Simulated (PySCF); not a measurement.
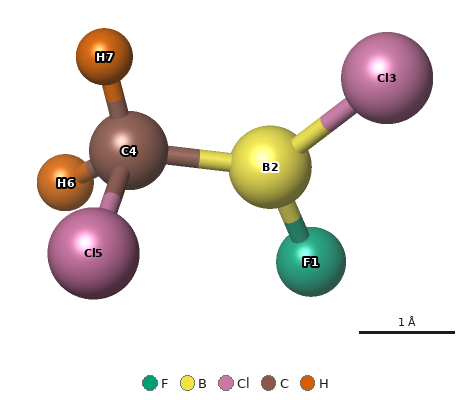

The structure as given in the input (ball-and-stick view, seen at a tilt; atoms are numbered from 1 in the order of the input). Bond lengths as drawn: B–C 1.51 Å, B–Cl 1.76 Å, B–F 1.35 Å, C–Cl 1.78 Å and C–H 1.08 to 1.14 Å.

# Geometry relaxation of CH2BCl2F

System: CH2BCl2F, SMILES FB(Cl)CCl.
Method: PBE0/def2-TZVP, RKS, dispersion D4 (PySCF 2.14.0).

The atoms were displaced at random from an optimised geometry. Figures and captions count atoms from 1; the log counts them from 0 in places.

### Output
```
#|     Arguments passed to driver run_optimizer():      |#
customengine              <pyscf.geomopt.geometric_solver.PySCFEngine object>
maxiter                   100
----------------------------------------------------------
Custom engine selected.
Bonds will be generated from interatomic distances less than 1.20 times sum of covalent radii
21 internal coordinates being used (instead of 21 Cartesians)
Internal coordinate system (atoms numbered from 1):
Distance 1-2
Distance 2-3
Distance 2-4
Distance 4-5
Distance 4-6
Distance 4-7
Angle 1-2-4
Angle 3-2-4
Angle 2-4-5
Angle 2-4-6
Angle 2-4-7
Angle 5-4-6
Angle 5-4-7
Angle 6-4-7
Out-of-Plane 2-1-3-4
Dihedral 1-2-4-5
Dihedral 1-2-4-6
Dihedral 1-2-4-7
Dihedral 3-2-4-5
Dihedral 3-2-4-6
Dihedral 3-2-4-7
Translation-X 1-7
Translation-Y 1-7
Translation-Z 1-7
Rotation-A 1-7
Rotation-B 1-7
Rotation-C 1-7
<class 'geometric.internal.Distance'> : 6
<class 'geometric.internal.Angle'> : 8
<class 'geometric.internal.OutOfPlane'> : 1
<class 'geometric.internal.Dihedral'> : 6
<class 'geometric.internal.TranslationX'> : 1
<class 'geometric.internal.TranslationY'> : 1
<class 'geometric.internal.TranslationZ'> : 1
<class 'geometric.internal.RotationA'> : 1
<class 'geometric.internal.RotationB'> : 1
<class 'geometric.internal.RotationC'> : 1
> ===== Optimization Info: ====
> Job type: Energy minimization
> Maximum number of optimization cycles: 100
> Initial / maximum trust radius (Angstrom): 0.100 / 0.300
> Convergence Criteria:
> Will converge when all 5 criteria are reached:
>  |Delta-E| < 1.00e-06
>  RMS-Grad  < 3.00e-04
>  Max-Grad  < 4.50e-04
>  RMS-Disp  < 1.20e-03
>  Max-Disp  < 1.80e-03
> === End Optimization Info ===

Geometry optimization cycle 1
Cartesian coordinates (Angstrom)
 Atom        New coordinates             dX        dY        dZ
   F   1.444987  -0.745686   1.008420    0.000000  0.000000  0.000000
   B   0.314286  -0.728488   0.276265    0.000000  0.000000 -0.000000
  Cl  -0.237428  -2.270680  -0.379755    0.000000  0.000000  0.000000
   C  -0.336755   0.603653  -0.017937    0.000000 -0.000000  0.000000
  Cl   0.482251   1.149560  -1.497838    0.000000  0.000000  0.000000
   H  -0.173371   1.427422   0.752348    0.000000  0.000000  0.000000
   H  -1.374712   0.504631  -0.283357    0.000000  0.000000  0.000000

WARN: Mole.unit (angstrom) is changed to Bohr

converged SCF energy = -1084.1252945969
--------------- DFRKS_Scanner gradients ---------------
         x                y                z
0 F     0.0190668217     0.0027139495     0.0104141251
1 B    -0.0382388426     0.0283509893    -0.0156835621
2 Cl    -0.0007701771    -0.0087912699    -0.0040659632
3 C     0.0098677668    -0.0417261723    -0.0131548755
4 Cl    -0.0057969948    -0.0018006019     0.0079571618
5 H     0.0060028160     0.0244191669     0.0164663348
6 H     0.0098592446    -0.0031650151    -0.0019452598
----------------------------------------------
cycle 1: E = -1084.1252946  dE = -1084.13  norm(grad) = 0.0788154
Step    0 : Gradient = 2.979e-02/5.012e-02 (rms/max) Energy = -1084.1252945969
Hessian Eigenvalues: 2.30000e-02 2.65036e-02 5.00000e-02 ... 3.11871e-01 3.64916e-01 5.56300e-01

Geometry optimization cycle 2
Cartesian coordinates (Angstrom)
 Atom        New coordinates             dX        dY        dZ
   F   1.445582  -0.777787   1.023709    0.000595 -0.032101  0.015289
   B   0.356076  -0.741195   0.267780    0.041790 -0.012707 -0.008485
  Cl  -0.232071  -2.270650  -0.338643    0.005357  0.000030  0.041112
   C  -0.344983   0.621896  -0.035913   -0.008228  0.018243 -0.017976
  Cl   0.490243   1.193340  -1.519589    0.007992  0.043780 -0.021751
   H  -0.190455   1.372131   0.734899   -0.017084 -0.055291 -0.017449
   H  -1.404440   0.542599  -0.273206   -0.029728  0.037968  0.010151
converged SCF energy = -1084.13009485654
--------------- DFRKS_Scanner gradients ---------------
         x                y                z
0 F     0.0064197994    -0.0021805959     0.0052758977
1 B    -0.0080651944     0.0047273725    -0.0082575438
2 Cl     0.0009594657    -0.0012439379     0.0012999172
3 C     0.0023917001    -0.0005734583     0.0032846470
4 Cl    -0.0001472020    -0.0002313159    -0.0001076321
5 H    -0.0008234880    -0.0008423228    -0.0012506777
6 H    -0.0007237131     0.0003370350    -0.0002537361
----------------------------------------------
cycle 2: E = -1084.13009486  dE = -0.00480026  norm(grad) = 0.0159412
Step    1 : Displace = 4.507e-02/6.047e-02 (rms/max) Trust = 1.000e-01 (=) Grad = 6.025e-03/1.247e-02 (rms/max) E (change) = -1084.1300948565 (-4.800e-03) Quality = 1.026
Hessian Eigenvalues: 2.29976e-02 2.74652e-02 4.99999e-02 ... 3.23119e-01 3.67771e-01 5.32976e-01

Geometry optimization cycle 3
Cartesian coordinates (Angstrom)
 Atom        New coordinates             dX        dY        dZ
   F   1.449364  -0.753070   1.021373    0.003782  0.024716 -0.002336
   B   0.358829  -0.748951   0.282305    0.002754 -0.007756  0.014525
  Cl  -0.247029  -2.257237  -0.354648   -0.014958  0.013413 -0.016005
   C  -0.345307   0.616057  -0.035105   -0.000324 -0.005839  0.000808
  Cl   0.496693   1.182700  -1.518110    0.006450 -0.010640  0.001479
   H  -0.188974   1.366615   0.735161    0.001481 -0.005516  0.000262
   H  -1.404447   0.534763  -0.271201   -0.000007 -0.007836  0.002005
converged SCF energy = -1084.13023449985
--------------- DFRKS_Scanner gradients ---------------
         x                y                z
0 F     0.0016374014     0.0025199797     0.0012123755
1 B    -0.0013636318    -0.0026867718    -0.0006561798
2 Cl    -0.0010473196     0.0006638533    -0.0008339750
3 C     0.0013739044     0.0007610055     0.0018015917
4 Cl     0.0005038094     0.0000942191    -0.0007942402
5 H    -0.0004877751    -0.0013234147    -0.0009359767
6 H    -0.0006073938    -0.0000323763     0.0001910119
----------------------------------------------
cycle 3: E = -1084.1302345  dE = -0.000139643  norm(grad) = 0.00566754
Step    2 : Displace = 1.629e-02/2.587e-02 (rms/max) Trust = 1.414e-01 (+) Grad = 2.142e-03/3.241e-03 (rms/max) E (change) = -1084.1302344998 (-1.396e-04) Quality = 0.561
Hessian Eigenvalues: 2.29864e-02 2.64076e-02 4.99977e-02 ... 3.65756e-01 4.58429e-01 4.92860e-01

Geometry optimization cycle 4
Cartesian coordinates (Angstrom)
 Atom        New coordinates             dX        dY        dZ
   F   1.446684  -0.768227   1.017366   -0.002680 -0.015157 -0.004007
   B   0.356516  -0.746435   0.282996   -0.002313  0.002516  0.000690
  Cl  -0.236562  -2.262382  -0.347425    0.010467 -0.005145  0.007223
   C  -0.347600   0.619650  -0.036091   -0.002293  0.003592 -0.000986
  Cl   0.494489   1.186742  -1.517285   -0.002204  0.004042  0.000825
   H  -0.189490   1.373394   0.734829   -0.000516  0.006779 -0.000332
   H  -1.405542   0.538421  -0.273690   -0.001094  0.003658 -0.002489
converged SCF energy = -1084.13030250172
--------------- DFRKS_Scanner gradients ---------------
         x                y                z
0 F    -0.0003985589    -0.0001370001    -0.0006500666
1 B    -0.0003206956    -0.0008161772     0.0005255856
2 Cl     0.0006700081     0.0006017056     0.0002434793
3 C    -0.0001685444     0.0000681844    -0.0000757963
4 Cl     0.0001937670     0.0000406823    -0.0002647831
5 H     0.0000904940     0.0001791775     0.0002042613
6 H    -0.0000614313     0.0000610687     0.0000040369
----------------------------------------------
cycle 4: E = -1084.1303025  dE = -6.80019e-05  norm(grad) = 0.00165932
Step    3 : Displace = 8.954e-03/1.596e-02 (rms/max) Trust = 1.414e-01 (=) Grad = 6.272e-04/1.022e-03 (rms/max) E (change) = -1084.1303025017 (-6.800e-05) Quality = 0.860
Hessian Eigenvalues: 2.29779e-02 2.72411e-02 4.99913e-02 ... 3.65214e-01 4.66342e-01 5.58713e-01

Geometry optimization cycle 5
Cartesian coordinates (Angstrom)
 Atom        New coordinates             dX        dY        dZ
   F   1.446533  -0.767873   1.020598   -0.000151  0.000354  0.003232
   B   0.359547  -0.745809   0.280165    0.003031  0.000626 -0.002831
  Cl  -0.240684  -2.262459  -0.345631   -0.004122 -0.000077  0.001794
   C  -0.346337   0.619139  -0.036786    0.001263 -0.000511 -0.000695
  Cl   0.493021   1.190257  -1.517162   -0.001468  0.003515  0.000124
   H  -0.189916   1.372344   0.734710   -0.000426 -0.001050 -0.000119
   H  -1.404005   0.535714  -0.274301    0.001537 -0.002707 -0.000611
converged SCF energy = -1084.13030906841
--------------- DFRKS_Scanner gradients ---------------
         x                y                z
0 F     0.0000579199     0.0000442062     0.0002026190
1 B    -0.0000372738    -0.0002097221    -0.0005837834
2 Cl     0.0000630262     0.0000601640     0.0001444252
3 C    -0.0001560494    -0.0000662594     0.0001601476
4 Cl    -0.0000094863    -0.0000611710     0.0000424871
5 H     0.0000526771     0.0001486470     0.0000506953
6 H     0.0000389585     0.0000802510    -0.0000297426
----------------------------------------------
cycle 5: E = -1084.13030907  dE = -6.56669e-06  norm(grad) = 0.000746525
Step    4 : Displace = 3.304e-03/4.467e-03 (rms/max) Trust = 2.000e-01 (+) Grad = 2.822e-04/6.214e-04 (rms/max) E (change) = -1084.1303090684 (-6.567e-06) Quality = 0.832
Hessian Eigenvalues: 2.27912e-02 3.63933e-02 4.99911e-02 ... 3.65246e-01 4.71676e-01 5.34254e-01

Geometry optimization cycle 6
Cartesian coordinates (Angstrom)
 Atom        New coordinates             dX        dY        dZ
   F   1.447008  -0.767943   1.020598    0.000475 -0.000070  0.000001
   B   0.359253  -0.745531   0.281587   -0.000294  0.000278  0.001423
  Cl  -0.241452  -2.261700  -0.345791   -0.000768  0.000759 -0.000160
   C  -0.346204   0.619215  -0.036854    0.000133  0.000077 -0.000068
  Cl   0.493317   1.190424  -1.517149    0.000296  0.000167  0.000013
   H  -0.190609   1.372264   0.734562   -0.000693 -0.000080 -0.000148
   H  -1.403829   0.534855  -0.274404    0.000176 -0.000859 -0.000103
converged SCF energy = -1084.13031032211
--------------- DFRKS_Scanner gradients ---------------
         x                y                z
0 F     0.0000668636     0.0000529074     0.0000780737
1 B    -0.0000754233    -0.0000852568    -0.0001743402
2 Cl     0.0000244650     0.0000137204     0.0000127792
3 C    -0.0000794147     0.0000318747     0.0001675057
4 Cl     0.0000349627    -0.0000164205    -0.0000514090
5 H     0.0000224849    -0.0000361135    -0.0000457720
6 H     0.0000146332     0.0000357482    -0.0000001386
----------------------------------------------
cycle 6: E = -1084.13031032  dE = -1.2537e-06  norm(grad) = 0.000320281
Step    5 : Displace = 8.181e-04/1.253e-03 (rms/max) Trust = 2.828e-01 (+) Grad = 1.211e-04/2.082e-04 (rms/max) E (change) = -1084.1303103221 (-1.254e-06) Quality = 1.272
Hessian Eigenvalues: 2.11960e-02 3.86265e-02 4.91521e-02 ... 3.65036e-01 4.66671e-01 5.45835e-01

Geometry optimization cycle 7
Cartesian coordinates (Angstrom)
 Atom        New coordinates             dX        dY        dZ
   F   1.447176  -0.768421   1.020876    0.000168 -0.000478  0.000278
   B   0.359314  -0.745284   0.282383    0.000061  0.000247  0.000795
  Cl  -0.242404  -2.261274  -0.345013   -0.000951  0.000426  0.000778
   C  -0.346016   0.619300  -0.037022    0.000188  0.000085 -0.000168
  Cl   0.493426   1.191337  -1.516837    0.000109  0.000914  0.000312
   H  -0.191507   1.372485   0.734574   -0.000898  0.000221  0.000012
   H  -1.403526   0.533864  -0.274822    0.000304 -0.000991 -0.000418
converged SCF energy = -1084.13031066309
--------------- DFRKS_Scanner gradients ---------------
         x                y                z
0 F    -0.0000097668     0.0000075082    -0.0000105798
1 B     0.0000157564     0.0000203345     0.0000240184
2 Cl     0.0000026159    -0.0000123023    -0.0000264117
3 C    -0.0000500075    -0.0000033625     0.0000486446
4 Cl     0.0000200975    -0.0000014293    -0.0000406412
5 H     0.0000247054    -0.0000187101    -0.0000168493
6 H     0.0000047502     0.0000045605     0.0000085049
----------------------------------------------
cycle 7: E = -1084.13031066  dE = -3.40984e-07  norm(grad) = 0.000103219
```

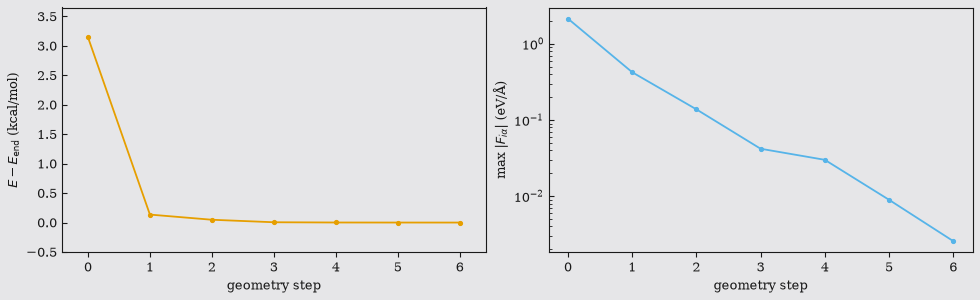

Progress of the relaxation, step by step (steps are counted from 0).

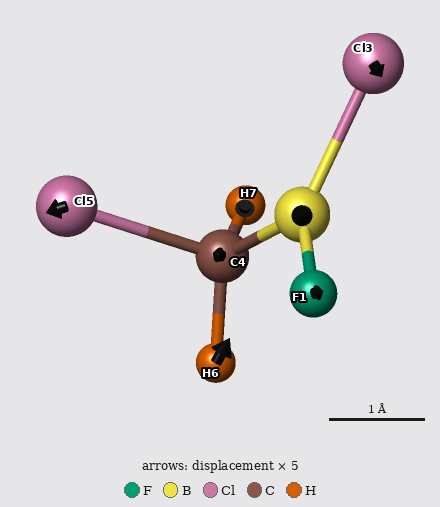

The starting structure with the displacements as black arrows, magnified 5 times (ball-and-stick view, seen at an oblique angle). The two geometries are laid on each other by the best rigid fit. The atom that moves furthest after the best rigid fit is H6 (0.061 Å). Largest moves by element: H 0.061 Å, B 0.049 Å, Cl 0.048 Å, C 0.026 Å, F 0.026 Å. Among the contacts that change: B2–C4 1.512 → 1.569 Å, C4–H6 1.140 → 1.089 Å, F1–B2 1.347 → 1.315 Å, C4–Cl5 1.777 → 1.795 Å. Among the angles that change: B2–C4–H6 116.3° → 113.2°, Cl3–B2–C4 124.3° → 121.8°. After 6 geometry steps the energy has fallen by 3.15 kcal/mol. Largest force component: 2.1 eV/Å at the start, 0.0026 eV/Å at the end. (Atoms are counted from 1 in the order of the input.)

```
Step    6 : Displace = 8.409e-04/1.165e-03 (rms/max) Trust = 3.000e-01 (+) Grad = 3.901e-05/6.985e-05 (rms/max) E (change) = -1084.1303106631 (-3.410e-07) Quality = 1.238
Hessian Eigenvalues: 2.11960e-02 3.86265e-02 4.91521e-02 ... 3.65036e-01 4.66671e-01 5.45835e-01
Converged! =D

converged: True
F           1.44717552       -0.76842141        1.02087579
B           0.35931352       -0.74528370        0.28238267
Cl         -0.24240380       -2.26127404       -0.34501334
C          -0.34601628        0.61930022       -0.03702160
Cl          0.49342595        1.19133724       -1.51683676
H          -0.19150693        1.37248483        0.73457419
H          -1.40352562        0.53386381       -0.27482175
converged SCF energy = -1084.13031066325
E(PBE0) = -1084.130310663
```

### Trajectory as extended XYZ (Å, eV, eV/Å), 7 frames, from step=0 to step=6
```
7
Properties=species:S:1:pos:R:3:forces:R:3 step=0 energy=-29500.55213
F     1.4450   -0.7457    1.0084   -0.9805  -0.1396  -0.5355
B     0.3143   -0.7285    0.2763    1.9663  -1.4579   0.8065
Cl   -0.2374   -2.2707   -0.3798    0.0396   0.4521   0.2091
C    -0.3368    0.6037   -0.0179   -0.5074   2.1456   0.6765
Cl    0.4823    1.1496   -1.4978    0.2981   0.0926  -0.4092
H    -0.1734    1.4274    0.7523   -0.3087  -1.2557  -0.8467
H    -1.3747    0.5046   -0.2834   -0.5070   0.1628   0.1000
7
Properties=species:S:1:pos:R:3:forces:R:3 step=1 energy=-29500.68275
F     1.4456   -0.7778    1.0237   -0.3301   0.1121  -0.2713
B     0.3561   -0.7412    0.2678    0.4147  -0.2431   0.4246
Cl   -0.2321   -2.2706   -0.3386   -0.0493   0.0640  -0.0668
C    -0.3450    0.6219   -0.0359   -0.1230   0.0295  -0.1689
Cl    0.4902    1.1933   -1.5196    0.0076   0.0119   0.0055
H    -0.1905    1.3721    0.7349    0.0423   0.0433   0.0643
H    -1.4044    0.5426   -0.2732    0.0372  -0.0173   0.0130
7
Properties=species:S:1:pos:R:3:forces:R:3 step=2 energy=-29500.68655
F     1.4494   -0.7531    1.0214   -0.0842  -0.1296  -0.0623
B     0.3588   -0.7490    0.2823    0.0701   0.1382   0.0337
Cl   -0.2470   -2.2572   -0.3546    0.0539  -0.0341   0.0429
C    -0.3453    0.6161   -0.0351   -0.0706  -0.0391  -0.0926
Cl    0.4967    1.1827   -1.5181   -0.0259  -0.0048   0.0408
H    -0.1890    1.3666    0.7352    0.0251   0.0681   0.0481
H    -1.4044    0.5348   -0.2712    0.0312   0.0017  -0.0098
7
Properties=species:S:1:pos:R:3:forces:R:3 step=3 energy=-29500.68840
F     1.4467   -0.7682    1.0174    0.0205   0.0070   0.0334
B     0.3565   -0.7464    0.2830    0.0165   0.0420  -0.0270
Cl   -0.2366   -2.2624   -0.3474   -0.0345  -0.0309  -0.0125
C    -0.3476    0.6197   -0.0361    0.0087  -0.0035   0.0039
Cl    0.4945    1.1867   -1.5173   -0.0100  -0.0021   0.0136
H    -0.1895    1.3734    0.7348   -0.0047  -0.0092  -0.0105
H    -1.4055    0.5384   -0.2737    0.0032  -0.0031  -0.0002
7
Properties=species:S:1:pos:R:3:forces:R:3 step=4 energy=-29500.68858
F     1.4465   -0.7679    1.0206   -0.0030  -0.0023  -0.0104
B     0.3595   -0.7458    0.2802    0.0019   0.0108   0.0300
Cl   -0.2407   -2.2625   -0.3456   -0.0032  -0.0031  -0.0074
C    -0.3463    0.6191   -0.0368    0.0080   0.0034  -0.0082
Cl    0.4930    1.1903   -1.5172    0.0005   0.0031  -0.0022
H    -0.1899    1.3723    0.7347   -0.0027  -0.0076  -0.0026
H    -1.4040    0.5357   -0.2743   -0.0020  -0.0041   0.0015
7
Properties=species:S:1:pos:R:3:forces:R:3 step=5 energy=-29500.68862
F     1.4470   -0.7679    1.0206   -0.0034  -0.0027  -0.0040
B     0.3593   -0.7455    0.2816    0.0039   0.0044   0.0090
Cl   -0.2415   -2.2617   -0.3458   -0.0013  -0.0007  -0.0007
C    -0.3462    0.6192   -0.0369    0.0041  -0.0016  -0.0086
Cl    0.4933    1.1904   -1.5171   -0.0018   0.0008   0.0026
H    -0.1906    1.3723    0.7346   -0.0012   0.0019   0.0024
H    -1.4038    0.5349   -0.2744   -0.0008  -0.0018   0.0000
7
Properties=species:S:1:pos:R:3:forces:R:3 step=6 energy=-29500.68862
F     1.4472   -0.7684    1.0209    0.0005  -0.0004   0.0005
B     0.3593   -0.7453    0.2824   -0.0008  -0.0010  -0.0012
Cl   -0.2424   -2.2613   -0.3450   -0.0001   0.0006   0.0014
C    -0.3460    0.6193   -0.0370    0.0026   0.0002  -0.0025
Cl    0.4934    1.1913   -1.5168   -0.0010   0.0001   0.0021
H    -0.1915    1.3725    0.7346   -0.0013   0.0010   0.0009
H    -1.4035    0.5339   -0.2748   -0.0002  -0.0002  -0.0004
```

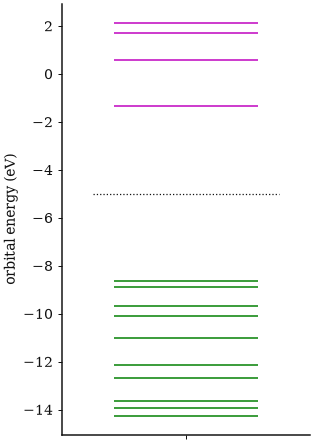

Orbital energies near the frontier; the dotted line parts filled from empty levels, and levels within 0.02 eV of each other stand side by side. Highest filled −8.64 eV, lowest empty −1.35 eV, 7.29 eV apart.

This output came from the following input.

### Input file (input.py)
```python
from pyscf import gto, dft
from pyscf.geomopt.geometric_solver import kernel as optimise

molecule = gto.M(
    atom='input.xyz',
    max_memory=1860,
    basis='def2-tzvp',
    spin=0,
    charge=0,
    verbose=3,
)

mf = dft.RKS(molecule)
mf.xc = 'pbe0'
mf = mf.density_fit(auxbasis='def2-universal-jkfit')
mf.conv_tol = 1e-09
mf.grids.level = 4
mf.disp = 'd4'
mf.max_cycle = 100
converged, mol_eq = optimise(mf, maxsteps=100)
print('converged:', converged)
print(mol_eq.tostring())

mf.reset(mol_eq)
molecule = mol_eq
mf.kernel()
e_final = mf.e_tot
print('E(%s) = %.9f' % ('PBE0', e_final))
```

### File input.xyz
```
7

F      1.444987    -0.745686     1.008420
B      0.314286    -0.728488     0.276265
Cl    -0.237428    -2.270680    -0.379755
C     -0.336755     0.603653    -0.017937
Cl     0.482251     1.149560    -1.497838
H     -0.173371     1.427422     0.752348
H     -1.374712     0.504631    -0.283357
```

Run as:
```bash
OMP_NUM_THREADS=1 python input.py
```

### Summary

| quantity | value |
| --- | --- |
| outcome | converged |
| total energy | −1084.130311 hartree |
| dispersion energy | −0.005193 hartree |
| basis functions | 179 |
| HOMO | −8.64 eV |
| LUMO | −1.35 eV |
| dipole moment | 1.80 D |
| hardware | 1 thread of Arm Neoverse V2, 24 GiB of memory available, shared host |
| wall time | 4.6 min |
| peak memory | 1.6 GiB |
